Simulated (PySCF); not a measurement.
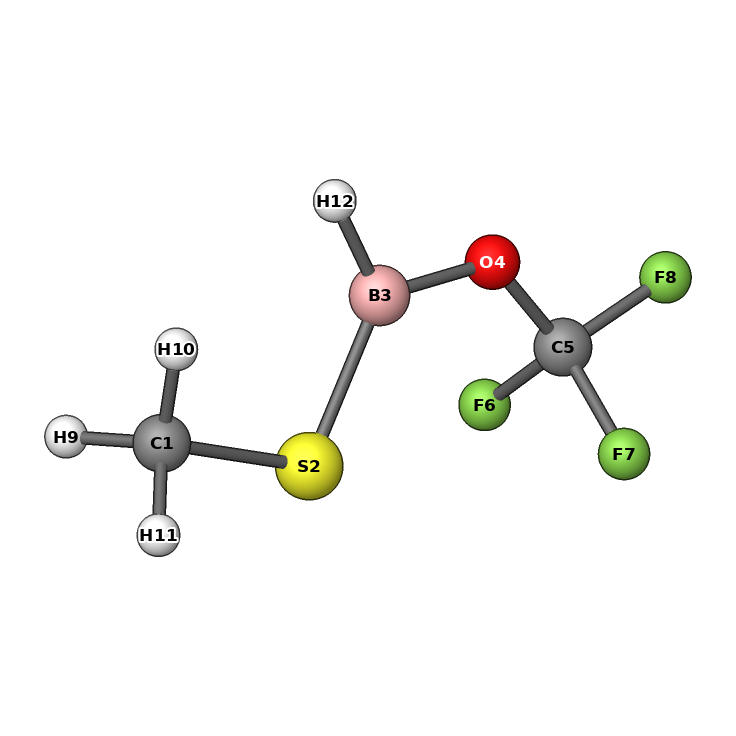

The questions are on isotropic NMR shieldings of the C atoms. The computed structure is the end point of a GFN2-xTB optimisation. No frequency run is at hand to confirm it as a minimum. Method: GIAO PBE0/pcSseg-1 NMR shielding, non-relativistic, gas phase (PySCF 2.14.0).

Give the isotropic NMR shieldings of the C atoms atom by atom.

```tsv
atom	σ (ppm)
C1	167.6
C5	57.6
```

The geometry is semi-empirical. Around B such bond lengths and angles can be off by a tenth of an ångström or more and by several degrees, and values that hang on the shape move with them.

The PBE0/pcSseg-1 NMR shielding run behind this (12 atoms in its input) needed 44 s (wall time) on one thread of Arm Neoverse N1, with a peak memory of 0.73 GiB. The host was shared, so the time is rough.
